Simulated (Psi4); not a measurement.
**Interaction calculation, with input and output: CH6FNOSi2 (part 1 of 2)**

- system: CH6FNOSi2, SMILES O[SiH2]F.[H][Si]([H])([H])C#N
- method: r2SCAN-3c/def2-mTZVPP, RKS (Psi4 1.11)

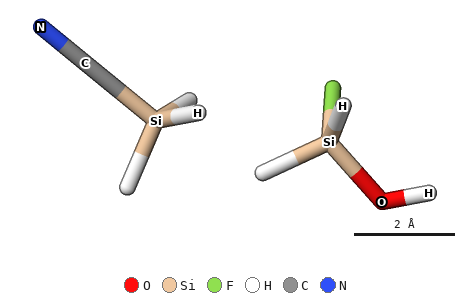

The structure as given in the input (stick view, seen at a tilt). Bond lengths as drawn: C–N 1.15 Å, C–Si 1.87 Å, F–Si 1.60 Å, H–O 0.96 Å, H–Si 1.46 to 1.48 Å and O–Si 1.63 Å.

Key numbers:

- outcome: converged
- basis functions: 175
- hardware: 1 thread of AMD EPYC (Zen 3), 24 GiB of memory available, shared host
- wall time: 55 s
- peak memory: 1.4 GiB

The input (calc.py):
```python
import psi4

psi4.set_memory(1600000000)
psi4.set_num_threads(1)
psi4.set_output_file('output.dat', False)

mol = psi4.geometry("""
0 1
O     -0.860520    -0.198530    -0.916400
Si     0.371280     0.001370     0.131600
F      0.173780    -0.912130     1.425500
H     -1.721220     0.160870    -0.697900
H      1.588580    -0.447830    -0.568100
H      0.448080     1.396270     0.625300
--
0 1
Si     4.232670     1.163730    -0.094880
C      5.809100     1.257950     0.898440
N      6.776590     1.324420     1.507650
H      3.677990     2.516090    -0.107840
H      3.367220     0.212220     0.597040
H      4.614070     0.702120    -1.428440
units angstrom
symmetry c1
no_reorient
no_com
""")

E, wfn = psi4.energy('r2scan-3c', bsse_type='nocp', molecule=mol, return_wfn=True)
print(f'r2scan-3c energy: {E:.10f} Eh')
for k, v in sorted(psi4.core.scalar_variables().items()):
    print(f'{k:45s} {v:18.10f}')
```

Launched with:
```bash
python calc.py
```

Output:
```
Psi4 1.11 release

  //>>>>>>>>>>>>>>>>>>>>>>>>>>>>>>>>>>>//
  //   ManyBody Setup: N-Body Levels 2 //
  //<<<<<<<<<<<<<<<<<<<<<<<<<<<<<<<<<<<//

    Model chemistry "(auto)" (§A):          3
        Number of 1-body computations:      2 (nocp: 2, cp: 0, vmfc_compute: 0)
        Number of 2-body computations:      1 (nocp: 1, cp: 0, vmfc_compute: 0)

    -----------------------------------------------------------------------
                               Psi4 1.11 release

    h
    h
    h

    -----------------------------------------------------------------------

    Memory:     1.5 GiB
    Threads:    1
                ecpint, einsums, f̶o̶r̶t̶e̶, gauxc, gcp, g̶d̶m̶a̶, geometric, g̶p̶u̶_̶d̶f̶c̶c̶,
                i̶n̶t̶e̶g̶r̶a̶t̶o̶r̶x̶x̶, i̶p̶i̶, libefp, m̶d̶i̶, m̶p̶2̶d̶, m̶r̶c̶c̶, ooo,
                o̶p̶e̶n̶f̶e̶r̶m̶i̶o̶n̶p̶s̶i̶4̶, pcmsolver, p̶s̶i̶4̶f̶o̶c̶k̶c̶i̶, p̶s̶i̶x̶a̶s̶,
                p̶y̶e̶i̶n̶s̶u̶m̶s̶, r̶e̶s̶p̶, s̶i̶m̶i̶n̶t̶, s̶n̶s̶m̶p̶2̶,
                v̶2̶r̶d̶m̶_̶c̶a̶s̶s̶c̶f̶

   => Loading Basis Set <=

    Name: DEF2-MTZVPP
    Role: ORBITAL
    Keyword: BASIS

   => R2SCAN3C: Empirical Dispersion <=

        a1 =       0.420000
        a2 =       5.650000
       alp =      16.000000
        s6 =       1.000000
        s8 =       0.000000
        s9 =       2.000000
        ga =       2.000000
        gc =       1.000000
        wf =       6.000000

         ---------------------------------------------------------
                                   SCF
                              RKS Reference
                        1 Threads,   1525 MiB Core
         ---------------------------------------------------------

  ==> Geometry <==

    Molecular point group: c1
    Full point group: C1

    Geometry (in Bohr), charge = 0, multiplicity = 1:

       Center              X                  Y                   Z               Mass
    ------------   -----------------  -----------------  -----------------  -----------------
         O           -1.626147125479    -0.375167327687    -1.731745021370    15.994914619570
         SI           0.701617515860     0.002588924792     0.248687958110    27.976926534650
         F            0.328396606082    -1.723675890814     2.693804591840    18.998403162730
         H           -3.252634401660     0.304000241802    -1.318839862957     1.007825032230
         H            3.001981128380    -0.846276050764    -1.073553411873     1.007825032230
         H            0.846748482295     2.638567897193     1.181645746249     1.007825032230

  Running in c1 symmetry.

  Rotational constants: A =      0.69328  B =      0.22651  C =      0.18731 [cm^-1]
  Rotational constants: A =  20783.91326  B =   6790.68830  C =   5615.39395 [MHz]
  Nuclear repulsion =  119.528429804854682

  Charge       = 0
  Multiplicity = 1
  Electrons    = 34
  Nalpha       = 17
  Nbeta        = 17

  ==> Algorithm <==

  SCF Algorithm Type is DF.
  DIIS enabled.
  MOM disabled.
  Fractional occupation disabled.
  Guess Type is SAD.
  Energy threshold   = 1.00e-06
  Density threshold  = 1.00e-06
  Integral threshold = 1.00e-12

  ==> Primary Basis <==

  Basis Set: DEF2-MTZVPP
    Blend: DEF2-MTZVPP
    Number of shells: 40
    Number of basis functions: 90
    Number of Cartesian functions: 96
    Spherical Harmonics?: true
    Max angular momentum: 2

  ==> DFT Potential <==

   => LibXC <=

    Version 7.1.2

   => Composite Functional: R2SCAN3C <=

    Deriv               =              1
    GGA                 =           TRUE
    Meta                =           TRUE

    Exchange Hybrid     =          FALSE
    MP2 Hybrid          =          FALSE

   => Exchange Functionals <=

    1.0000   XC_MGGA_X_R2SCAN

   => Correlation Functionals <=

    1.0000   XC_MGGA_C_R2SCAN

   => LibXC Density Thresholds  <==

    XC_MGGA_C_R2SCAN:  1.00E-15
    XC_MGGA_X_R2SCAN:  1.00E-11

   => Molecular Quadrature <=

    Radial Scheme          =       TREUTLER
    Pruning Scheme         =           NONE
    Nuclear Scheme         =       TREUTLER

    Blocking Scheme        =         OCTREE
    BS radius alpha        =              1
    Pruning alpha          =              1
    Radial Points          =             75
    Spherical Points       =            302
    Total Points           =         131024
    Total Blocks           =           1048
    Max Points             =            256
    Max Functions          =             88
    Weights Tolerance      =       1.00E-15

   => Loading Basis Set <=

    Name: (DEF2-MTZVPP AUX)
    Role: JKFIT
    Keyword: DF_BASIS_SCF

  ==> Integral Setup <==

  DFHelper Memory: AOs need 0.023 GiB; user supplied 0.407 GiB.
  SCF_SUBTYPE=INCORE selected. In-core MEM_DF algorithm will be used.
  Using in-core AOs.

  ==> MemDFJK: Density-Fitted J/K Matrices <==

    J tasked:                   Yes
    K tasked:                    No
    wK tasked:                   No
    Memory [MiB]:               416
    Algorithm:                 Core
    Schwarz Cutoff:           1E-12
    Mask sparsity (%):       0.7901
    Fitting Condition:        1E-10

   => Auxiliary Basis Set <=

  Basis Set: (DEF2-MTZVPP AUX)
    Blend: DEF2-UNIVERSAL-JKFIT
    Number of shells: 106
    Number of basis functions: 336
    Number of Cartesian functions: 401
    Spherical Harmonics?: true
    Max angular momentum: 4

  Cached 100.0% of DFT collocation blocks in 0.711 [GiB].

  Minimum eigenvalue in the overlap matrix is 1.6705245294E-03.
  Reciprocal condition number of the overlap matrix is 3.4026511928E-04.
    Using symmetric orthogonalization.

  ==> Pre-Iterations <==

  SCF Guess: Superposition of Atomic Densities via on-the-fly atomic UHF (no occupation information).

   -------------------------
    Irrep   Nso     Nmo
   -------------------------
     A         90      90
   -------------------------
    Total      90      90
   -------------------------

  ==> Iterations <==

                           Total Energy        Delta E     RMS |[F,P]|

   @DF-RKS iter SAD:  -465.95178343611536   -4.65952e+02   0.00000e+00
   @DF-RKS iter   1:  -466.21889964071636   -2.67116e-01   9.11751e-03 ADIIS/DIIS
   @DF-RKS iter   2:  -465.65976585350830    5.59134e-01   1.59921e-02 ADIIS/DIIS
   @DF-RKS iter   3:  -466.43484268980575   -7.75077e-01   1.40532e-03 ADIIS/DIIS
   @DF-RKS iter   4:  -466.44004557739015   -5.20289e-03   8.64859e-04 ADIIS/DIIS
   @DF-RKS iter   5:  -466.44167964989617   -1.63407e-03   2.73697e-04 ADIIS/DIIS
   @DF-RKS iter   6:  -466.44187462147903   -1.94972e-04   4.33416e-05 DIIS
   @DF-RKS iter   7:  -466.44188113760055   -6.51612e-06   5.47866e-06 DIIS
   @DF-RKS iter   8:  -466.44188126124413   -1.23644e-07   9.71214e-07 DIIS
  Energy and wave function converged.

  ==> Post-Iterations <==

   Electrons on quadrature grid:
      Ntotal   =   33.9999916102 ; deviation = -8.390e-06

    Orbital Energies [Eh]
    ---------------------

    Doubly Occupied:

       1A    -65.894837     2A    -24.475714     3A    -18.971595
       4A     -5.250388     5A     -3.594486     6A     -3.592445
       7A     -3.590635     8A     -1.146309     9A     -0.987897
      10A     -0.550144    11A     -0.475954    12A     -0.417567
      13A     -0.410918    14A     -0.383728    15A     -0.347587
      16A     -0.320237    17A     -0.299496

    Virtual:

      18A      0.010715    19A      0.022228    20A      0.093993
      21A      0.119555    22A      0.129212    23A      0.167367
      24A      0.198352    25A      0.242566    26A      0.258486
      27A      0.290425    28A      0.341440    29A      0.406955
      30A      0.414592    31A      0.443677    32A      0.468677
      33A      0.519112    34A      0.540860    35A      0.575011
      36A      0.610168    37A      0.657487    38A      0.678016
      39A      0.705119    40A      0.724607    41A      0.729433
      42A      0.738240    43A      0.809680    44A      0.857161
      45A      0.916646    46A      0.938590    47A      0.984447
      48A      1.074914    49A      1.111085    50A      1.129353
      51A      1.164321    52A      1.287780    53A      1.325374
      54A      1.351676    55A      1.355623    56A      1.391360
      57A      1.492542    58A      1.589313    59A      1.635077
      60A      1.751219    61A      2.018705    62A      2.115003
      63A      2.170571    64A      2.211248    65A      2.259990
      66A      2.416878    67A      2.464886    68A      2.521346
      69A      2.668345    70A      2.713473    71A      2.748126
      72A      2.868178    73A      2.890670    74A      3.024364
      75A      3.064410    76A      3.098165    77A      3.254287
      78A      3.257723    79A      3.333615    80A      3.371185
      81A      3.388886    82A      3.403527    83A      3.506730
      84A      3.567895    85A      3.665699    86A      4.280820
      87A      4.513816    88A     10.738498    89A     43.429701
      90A     57.139076

    Final Occupation by Irrep:
              A
    DOCC [    17 ]
    NA   [    17 ]
    NB   [    17 ]

  @DF-RKS Final Energy:  -466.44188126124413

   => Energetics <=

    Nuclear Repulsion Energy =            119.5284298048546816
    One-Electron Energy =                -884.1550105911962874
    Two-Electron Energy =                 339.2946858163656998
    DFT Exchange-Correlation Energy =     -41.1136655129133217
    Empirical Dispersion Energy =           0.0036792216450692
    VV10 Nonlocal Energy =                  0.0000000000000000
    Total Energy =                       -466.4418812612441343

Computation Completed

Properties will be evaluated at   0.000000,   0.000000,   0.000000 [a0]

Properties computed using the SCF density matrix

 Multipole Moments:

 ------------------------------------------------------------------------------------
     Multipole            Electronic (a.u.)      Nuclear  (a.u.)        Total (a.u.)
 ------------------------------------------------------------------------------------

 L = 1.  Multiply by 2.5417464519 to convert [e a0] to [Debye]
 Dipole X            :         -0.6700096            0.3651329           -0.3048768
 Dipole Y            :         16.9021777          -16.3818846            0.5202931
 Dipole Z            :        -12.7923956           12.6611650           -0.1312306
 Magnitude           :                                                    0.6171517

 ------------------------------------------------------------------------------------

	total time  =          9 seconds =       0.15 minutes

    Psi4 run time: 0:00:08.81

    -----------------------------------------------------------------------
                               Psi4 1.11 release

    h
    h
    h

    -----------------------------------------------------------------------

    Memory:     1.5 GiB
    Threads:    1
                ecpint, einsums, f̶o̶r̶t̶e̶, gauxc, gcp, g̶d̶m̶a̶, geometric, g̶p̶u̶_̶d̶f̶c̶c̶,
                i̶n̶t̶e̶g̶r̶a̶t̶o̶r̶x̶x̶, i̶p̶i̶, libefp, m̶d̶i̶, m̶p̶2̶d̶, m̶r̶c̶c̶, ooo,
                o̶p̶e̶n̶f̶e̶r̶m̶i̶o̶n̶p̶s̶i̶4̶, pcmsolver, p̶s̶i̶4̶f̶o̶c̶k̶c̶i̶, p̶s̶i̶x̶a̶s̶,
                p̶y̶e̶i̶n̶s̶u̶m̶s̶, r̶e̶s̶p̶, s̶i̶m̶i̶n̶t̶, s̶n̶s̶m̶p̶2̶,
                v̶2̶r̶d̶m̶_̶c̶a̶s̶s̶c̶f̶

  ==> Geometry <==

    Molecular point group: c1
    Full point group: C1

    Geometry (in Bohr), charge = 0, multiplicity = 1:

       Center              X                  Y                   Z               Mass
    ------------   -----------------  -----------------  -----------------  -----------------
         SI           7.998587079442     2.199130983979    -0.179297214783    27.976926534650
         C           10.977608035397     2.377180979520     1.697805540156    12.000000000000
         N           12.805899164516     2.502791075079     2.849045593047    14.003074004430
         H            6.950393792173     4.754721007003    -0.203788065369     1.007825032230
         H            6.363123604164     0.401037678345     1.128242085943     1.007825032230
         H            8.719328623691     1.326814507207    -2.699360386649     1.007825032230

  Running in c1 symmetry.

  Rotational constants: A =      0.63421  B =      0.00989  C =      0.00977 [cm^-1]
  Rotational constants: A =  19013.05709  B =    296.46361  C =    292.91983 [MHz]
  Nuclear repulsion =   82.887700102166150

  Charge       = 0
  Multiplicity = 1
  Electrons    = 30
  Nalpha       = 15
  Nbeta        = 15

  ==> Primary Basis <==

  Basis Set: DEF2-MTZVPP
    Blend: DEF2-MTZVPP
    Number of shells: 39
    Number of basis functions: 85
    Number of Cartesian functions: 90
    Spherical Harmonics?: true
    Max angular momentum: 2

   => Molecular Quadrature <=

    Radial Scheme          =       TREUTLER
    Pruning Scheme         =           NONE
    Nuclear Scheme         =       TREUTLER

    Blocking Scheme        =         OCTREE
    BS radius alpha        =              1
    Pruning alpha          =              1
    Radial Points          =             75
    Spherical Points       =            302
    Total Points           =         130584
    Total Blocks           =           1037
    Max Points             =            256
    Max Functions          =             83
    Weights Tolerance      =       1.00E-15

  ==> Integral Setup <==

  DFHelper Memory: AOs need 0.020 GiB; user supplied 0.455 GiB.
  SCF_SUBTYPE=INCORE selected. In-core MEM_DF algorithm will be used.
  Using in-core AOs.

  ==> MemDFJK: Density-Fitted J/K Matrices <==
```
